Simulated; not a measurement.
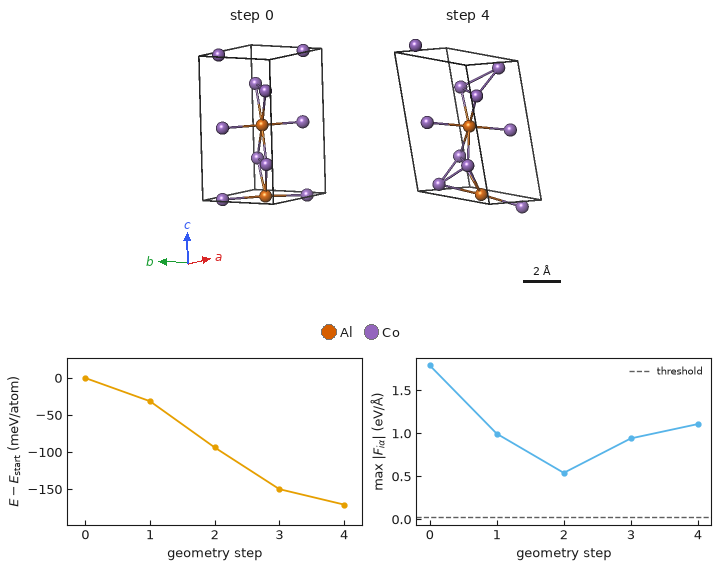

First and last geometry of a relaxation of a crystal of AlCo$_{4}$ (a generated structure, set up in P1) (coarse preliminary run), with the history of the run. The picture is a ball-and-stick view of the cell of the calculation, seen from a free direction.

The calculation used DFT PBE, scalar-relativistic, plane waves, PAW. Settings: plane-wave cutoff 420 eV; k-point mesh 6 × 6 × 4; occupations gaussian; smearing width 0.2 eV; collinear spin; cell and atoms relaxed; force threshold 0.025 eV/Å; at most 60 steps.

> What do the curves and the structures tell?

The run was cut off at its time limit before the relaxation converged, so the last structure is only a point on the way. After 4 geometry steps the energy has fallen by 171 meV per atom. The largest force component goes from 1.8 to 1.1 eV/Å. Pressure: 3.86 GPa at the start and 1.36 GPa at the end. The atom that moves furthest relative to the cell is a Co atom (0.58 Å roughly along [1 −1 0]). By element the largest moves are Co 0.58 Å, Al 0.08 Å. The drawn cell changes as follows: a 4.181 → 4.208 Å (+0.6 %), b 4.129 → 4.215 Å (+2.1 %), c 8.145 → 7.944 Å (−2.5 %), α 90.4° → 76.2°, β 92.2° → 103.0°, γ 112.9° → 112.1°; the volume changes by −3.1 %. Near-neighbour distances that change, for instance: Co–Co 3.248 → 2.191 Å, Co–Co 3.262 → 2.348 Å, Co–Co 3.183 → 2.314 Å, Co–Co 3.351 → 2.523 Å. New bonds form: Co–Co (3.18 → 2.31 Å), Co–Co (3.25 → 2.19 Å), Co–Co (3.26 → 2.35 Å), Co–Co (3.35 → 2.52 Å). The space group stays P1 (No. 1). Cost: 9.4 min on 4 threads of Intel(R) Xeon(R) Platinum 8259CL CPU @ 2.50GHz (Skylake/Cascade Lake) (shared host), peak memory 1.5 GiB.

```tsv
step	E − E(0), meV/atom	largest force component, eV/Å	pressure, GPa	volume, Å³/atom
0	0.00	1.7918	3.86	12.940
1	-31.28	0.9968	2.00	12.999
2	-93.60	0.5411	0.27	12.947
3	-149.83	0.9419	0.12	12.775
4	-170.64	1.1087	1.36	12.537
```
